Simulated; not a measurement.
# AlGa₃O₆: crystal structure

AlGa₃O₆ (space group R3, No. 146); a = 4.895 Å and c = 13.197 Å. The picture shows the structure after relaxing cell and atoms with LDA.

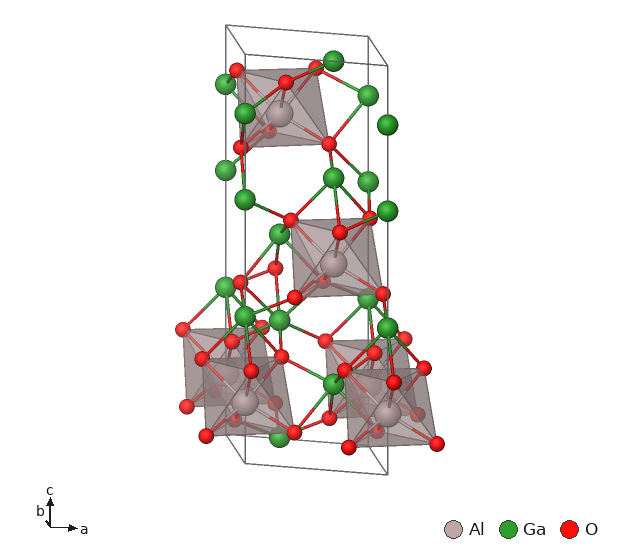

The Al atoms sit inside the shaded polyhedra. The frame is the conventional cell. Atoms beyond the cell are drawn where they complete the neighbours of those inside.

Each Al has six O neighbours, 1.86–1.95 Å away, at the corners of a distorted octahedron. Each Ga has six O neighbours, 1.90–2.07 Å away. No two AlO₆ octahedra have an atom in common. Each O is bound to one Al and three Ga. Taken together, the bonds run through the whole crystal in three dimensions.

The conventional cell holds 3 formula units in 273.9 Å³, which makes a density of 6.04 g/cm³. The structure was constructed for the calculation and doesn't come from an experiment.

The run (cell relaxation, LDA, AlGa3O6, 10 atoms, k-mesh 6×6×6, cutoff 420 eV) took 52 s on 8 threads of Arm Neoverse N1, shared host.
